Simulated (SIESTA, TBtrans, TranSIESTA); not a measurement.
# Transport through Al chain with one bond drawn out by 0.5 Å, part 4 of 4

How does Al chain with one bond drawn out by 0.5 Å carry current as the voltage rises? The current runs along the third cell vector; the first and last atoms are layers of the leads.

SIESTA 5.4.2, TranSIESTA 5.4.2 and TBtrans 5.4.2; LDA, numerical atomic orbitals (DZP), PseudoDojo norm-conserving files converted to PSML; Green functions with half-infinite leads (the session's first sound run).

So far, transmission at the Fermi level: step 4 (transmission at zero bias) 1.70; step 6 (bias 0.2 V) 1.70; step 8 (bias 0.4 V) 1.44; step 10 (bias 0.6 V) 0.764.

**14. Comparing the runs**

The series side by side:

```tsv
bias (V)	excess charge of the open region (e)
0.2	-0.00162
0.4	-0.0234
0.6	-0.0577
0.8	-0.0778
1	-0.0929
```

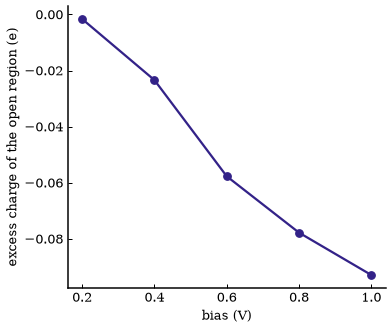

The series as plots.

The potential energy less that at 0 V (0.2) oscillates, so the rows of the table below give means over windows of 5.19 Å about each position, cut where the curve ends. Its maxima inside the range that stand out by 2 % of the span (Å: eV): 8.5: 0.0891, 12.7: 0.0603, 15.0: -8.2e-5, 17.9: -0.0368, 23.4: -0.0779. Its minima: 6.2: 0.0715, 11.2: 0.0178, 14.3: -0.00518, 16.7: -0.0651, 20.7: -0.0948.

The runs together. Potential energy less that at 0 V against z; means over each step:

```tsv
z (Å)	0.2 (eV)	0.4 (eV)	0.6 (eV)	0.8 (eV)	1 (eV)
2.60	0.0865	0.156	0.221	0.298	0.381
7.79	0.0739	0.0929	0.0827	0.111	0.155
12.97	0.0222	-0.0195	-0.183	-0.320	-0.444
18.16	-0.0598	-0.144	-0.270	-0.374	-0.471
23.35	-0.0827	-0.166	-0.256	-0.347	-0.439
28.54	-0.0924	-0.180	-0.268	-0.360	-0.453
```

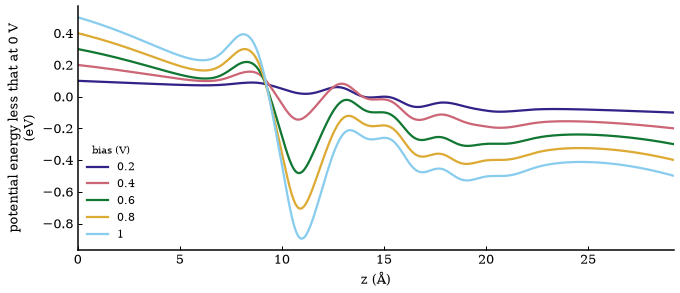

Potential energy less that at 0 V against z.

**15. Transmission and current under bias, bias 1 V**

This step: LDA, numerical atomic orbitals (DZP), PseudoDojo norm-conserving files converted to PSML; open system by non-equilibrium Green functions (TBtrans 5.4.2).

Input file TBT.fdf:

```
TS.Voltage 1.0 eV
%block TBT.k
  1 0 0 0.0
  0 1 0 0.0
  0 0 1 0.0
%endblock TBT.k
%block TBT.Contour.line
  from -2.0125 eV to 2.0125 eV
  delta 0.025 eV
  method mid-rule
%endblock TBT.Contour.line
TBT.T.Bulk true
TBT.DOS.Gf true
TBT.T.Eig 3
TBT.Elecs.Eta 0.0001 eV
TBT.DOS.A true
TBT.Current.Orb true
%include DEV.fdf
```

Command:

```console
OMP_NUM_THREADS=1 mpirun -n 2 tbtrans TBT.fdf > main.tbt1.out
```

The program printed:

```text
[set-up: chosen lines alone; mixer, timer, moment and ruler lines and repeats of a warning are left out throughout]
                           *  WELCOME TO TBtrans  *
reinit: Reading from file TBT.fdf
reinit: System Label: DEV
tbt: Number of transport k-points = 1
tbt: Electronic temperature (reference)             =  300.0000 K
tbt: Voltage                                        =    1.0000 Volts
tbt:           >> Electrodes <<
tbt: >> Left
tbt:   Chemical shift                               =    0.500000 eV
tbt:   Electronic temperature                       =  300.000000 K
[...]
tbt:   Chemical shift                               =   -0.500000 eV
tbt:   Electronic temperature                       =  300.000000 K
tbt:   Electrode self-energy imaginary Eta          =  0.1000E-03 eV
ts:              >> TBtrans contour <<
 Left principal cell is perfect!
 Right principal cell is perfect!
Region (4): [A]-device
  [ 5 -- 8 ]
  [ 1 -- 4 ]
  [ 5 -- 7 ]
  [ 9 -- 12 ]
  [ 6 -- 8 ]
Region (2): [TRI] device region
tbt: [memory] sum of electrode and sparse: 625.641 kB
tbt: Estimated file size of DEV.TBT.nc: 1.677 MB
[...]
Currents (ensure entire Fermi function window):
Left -> Right, V [V] / I [A]:  1.00000     V / 0.127942E-04 A
Left -> Right, V [V] / P [W]:  1.00000     V / -.191802E-05 W
```

Elapsed: 1.7 s, on 2 MPI ranks of Arm Neoverse V2, shared host; peak memory 0.2 GiB.

One spin; bias 1 V; set to 0 where a lead has no channel. Transmission against energy, zero at the mean Fermi level:

```tsv
energy (eV)	transmission
-2.000	0.952
-1.500	0
-1.000	0
-0.500	0
0.000	0
0.500	1.26
1.000	1.74
1.500	2.36
2.000	2.53
```

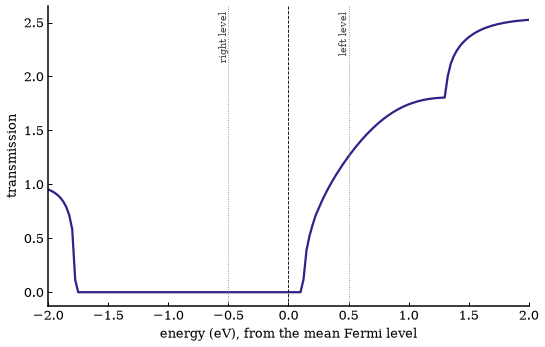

Transmission, plotted against energy.

The current is 25.6 μA for both spins, so I/V is 0.330 G0. TBtrans prints one spin, half of that. It rests on the potential of the step before, which overshoots the leads' levels, so it shares that doubt.

**16. The series together**

The series side by side:

```tsv
bias (V)	current (A, both spins)
0.2	2.64e-5
0.4	4.09e-5
0.6	2.66e-5
0.8	2.41e-5
1	2.56e-5
```

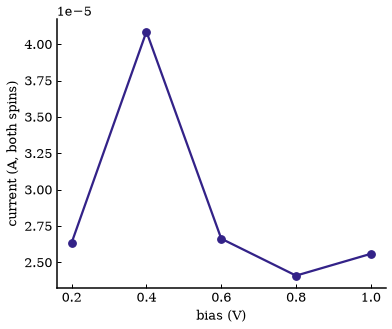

The series as plots.

The runs together. Table of transmission by energy, zero at the mean Fermi level:

```tsv
energy (eV)	0.2	0.4	0.6	0.8	1
-2.000	0.951	0.956	0.978	0.980	0.952
-1.500	0.955	0.697	0	0	0
-1.000	0	0	0	0	0
-0.500	0	0	0	0	0
-0.225	1.80	0	0	0	0
0.000	1.70	1.44	0.764	0	0
0.500	1.58	1.45	1.30	1.26	1.26
1.000	1.87	1.55	1.60	1.66	1.74
1.500	2.24	2.28	2.35	2.38	2.36
2.000	2.39	2.44	2.51	2.52	2.53
```

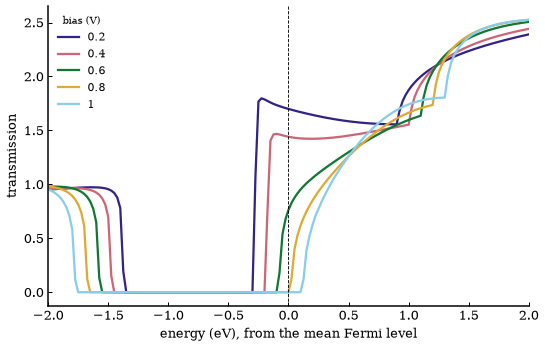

Transmission, plotted against energy.

**17. The I-V curve**

This step: LDA, numerical atomic orbitals (DZP), PseudoDojo norm-conserving files converted to PSML; open system by non-equilibrium Green functions (SIESTA post-processed).

The currents of all voltages are gathered, beside the estimate that a fixed zero-bias T(E) would give.

Current through one cell, both spins against bias:

```tsv
bias (V)	self-consistent (μA)	from the zero-bias transmission (μA)
0.000	0	0
0.200	26.4	26.3
0.400	40.9	52.3
0.600	26.6	77.0
0.800	24.1	95.9
1.000	25.6	109
```

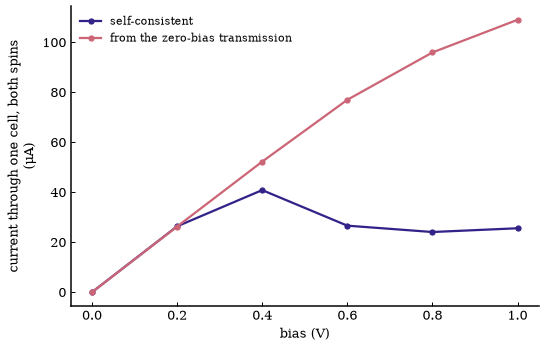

Current through one cell, both spins against bias.

**18. What came out**

| Property | Result |
| --- | --- |
| conductance, first run | 1.70 G₀ |
| current at 1 V, first run | 25.6 μA |

The junction conducts 1.70 G0 at zero bias and carries 25.6 μA at 1 V. The junction passes 85 % of what the lead's channels allow. At 1 V the self-consistent current is 0.23 times what the zero-bias transmission gives. The current falls with rising bias somewhere in the sweep (negative differential resistance); finite bands of thin leads often cause that. Under bias the potential overshoots the leads' levels inside the junction. The geometry stands as built, unrelaxed; at zero bias the first case bears forces up to 1.8 eV/Å on atoms away from the electrode layers. The leads are evenly spaced chains of single atoms, an idealisation: real ones can dimerise or buckle, and some carry moments.

[Logs are printed without paths, hosts, clocks, repeated set-up lines and the standing remarks that a program may print on its own settings, such as how far it seeks lower states.]

[Hosts, paths, dates, database ids (printed as entryN), source tags and the programs' standing remarks are cut or masked in the printed files.]

[The hand estimate by Mott's formula is printed only where it lies within 25 % of the full integral.]
